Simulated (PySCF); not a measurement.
Geometry relaxation of HF

- system: HF
- method: RKS PBE0-D4/def2-TZVP, density fitting (PySCF 2.14.0)

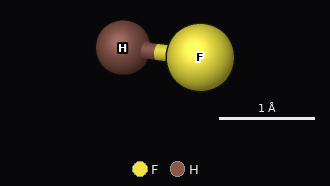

Figure 1. The input geometry (ball-and-stick view, seen at a tilt).

Key numbers

- outcome: converged
- total energy: −2731.8039 eV
- largest force (length of the vector) at the end: 0.008 eV/Å
- hardware: 4 threads of Arm Neoverse V1, 23 GiB of memory available, shared host
- wall time: 2.1 s (CPU time 4.5 s)
- peak memory: 0.31 GiB

Input
```python
import json, numpy as np
from pyscf import gto, scf, dft, mp, cc
EV, BOHR = 27.211386245988, 0.529177210903
mol = gto.M(atom="""
F -0.613440 -1.435182 2.145785
H -0.422082 -1.085643 1.271729
""", basis="def2-tzvp", charge=0, spin=0, max_memory=8670, verbose=0)
def mean_field(mol, dm=None):
    mf = dft.RKS(mol, xc="pbe0").density_fit()
    mf.conv_tol = 1e-9; mf.grids.level = 4
    mf.kernel(dm0=dm)
    if not mf.converged: mf = mf.newton().run(mf.mo_coeff, mf.mo_occ)
    assert mf.converged
    return mf
def d4(mol):
    from pyscf.dispersion.dftd4 import DFTD4Dispersion
    real = gto.M(atom=[(mol.atom_pure_symbol(i), mol.atom_coord(i)) for i in range(2)], unit='B', charge=mol.charge, spin=None, basis='def2-svp', verbose=0)
    r = DFTD4Dispersion(real, xc="pbe0", atm=True).get_dispersion(grad=True); return r["energy"], r["gradient"]
def energy_and_gradient(mol, dm=None):
    mf = mean_field(mol, dm); e, g = d4(mol)
    return mf, (mf.e_tot + e) * EV, (mf.nuc_grad_method().kernel()[:2] + g) * EV / BOHR
out = {}
# rational-function steps on a BFGS-updated Hessian; the first Hessian (eV/A^2) comes from GFN2-xTB
H = np.load("h0.npy"); x = mol.atom_coords(unit="A").ravel(); dm = old = None; trust = 0.2; steps = []
for it in range(90):
    mol.set_geom_(x.reshape(-1, 3), unit="A"); mf, e, g = energy_and_gradient(mol, dm); g = g.ravel(); dm = mf.make_rdm1()
    print(f"relax step {it + 1}: E = {e:.6f} eV, largest force component {abs(g).max():.4f} eV/A", flush=True); steps.append([e, x.reshape(-1, 3).tolist(), (-g).reshape(-1, 3).tolist()])
    if abs(g).max() < 0.008: out['converged'] = True; break
    if old is not None:
        s, z = x - old[0], g - old[1]
        if s @ z > 1e-8: H = H + np.outer(z, z) / (s @ z) - np.outer(H @ s, H @ s) / (s @ H @ s)
        trust = max(0.03, trust / 2) if e > old[2] + 1e-4 else min(0.35, trust * 1.3)
    w, V = np.linalg.eigh(H); w = np.maximum(abs(w), 0.08); f = V.T @ g; M = np.diag(np.append(w, 0.0)); M[-1, :-1] = M[:-1, -1] = f
    dx = V @ (-f / (w - np.linalg.eigvalsh(M)[0])); big = np.linalg.norm(dx.reshape(-1, 3), axis=1).max(); dx *= min(1, trust / big)
    old = (x, g, e); x = x + dx
out.update(energy=e, forces=steps[-1][2], positions=steps[-1][1], steps=steps)
out['s2'] = mf.spin_square()[0]; out['nelec'] = mol.nelec
print(f"Total energy {out['energy']:.6f} eV, <S^2> {out['s2']:.4f}")
json.dump(out, open("out.json", "w"), default=float)
```

Launched with:
```bash
OMP_NUM_THREADS=4 python run.py
```

The program's output
```
relax step 1: E = -2731.758478 eV, largest force component 1.9391 eV/A
relax step 2: E = -2731.796413 eV, largest force component 0.8983 eV/A
relax step 3: E = -2731.803699 eV, largest force component 0.1279 eV/A
relax step 4: E = -2731.803862 eV, largest force component 0.0071 eV/A
```

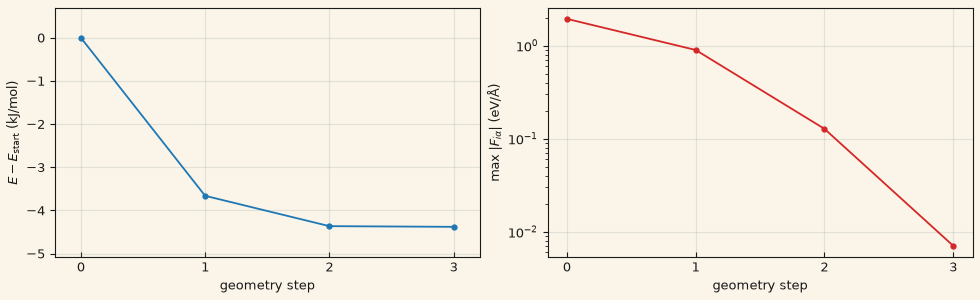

Figure 2. Progress of the relaxation, step by step (the first geometry is step 0 here and step 1 in the log).

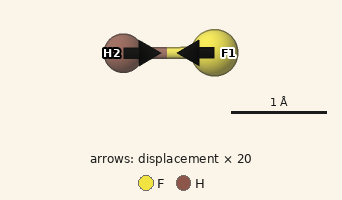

Figure 3. The starting structure with the displacements as black arrows, magnified 20 times (ball-and-stick view, seen at a tilt). The two geometries are laid on each other by the best rigid fit. The largest moves after the best rigid fit, 0.020 Å, are those of F1 and H2. Largest moves by element: F 0.020 Å, H 0.020 Å. Distances before and after: F1–H2 0.961 → 0.920 Å. After 3 geometry steps the energy has fallen by 4.38 kJ/mol. The largest force component goes from 1.9 to 0.0071 eV/Å. (Atoms are counted from 1 in the order of the input.)

```
Total energy -2731.803862 eV, <S^2> 0.0000
```

Trajectory as extended XYZ (Å, eV, eV/Å), 4 frames, from step=1 to step=4
```
2
Properties=species:S:1:pos:R:3:forces:R:3 step=1 energy=-2731.75848
F    -0.6134   -1.4352    2.1458    0.4246   0.7754  -1.9391
H    -0.4221   -1.0856    1.2717   -0.4245  -0.7755   1.9391
2
Properties=species:S:1:pos:R:3:forces:R:3 step=2 energy=-2731.79641
F    -0.6077   -1.4253    2.1203   -0.1966  -0.3593   0.8983
H    -0.4276   -1.0961    1.2972    0.1966   0.3593  -0.8983
2
Properties=species:S:1:pos:R:3:forces:R:3 step=3 energy=-2731.80370
F    -0.6093   -1.4289    2.1284    0.0280   0.0510  -0.1278
H    -0.4256   -1.0932    1.2891   -0.0280  -0.0511   0.1279
2
Properties=species:S:1:pos:R:3:forces:R:3 step=4 energy=-2731.80386
F    -0.6089   -1.4292    2.1279    0.0016   0.0027  -0.0070
H    -0.4257   -1.0943    1.2906   -0.0016  -0.0028   0.0071
```
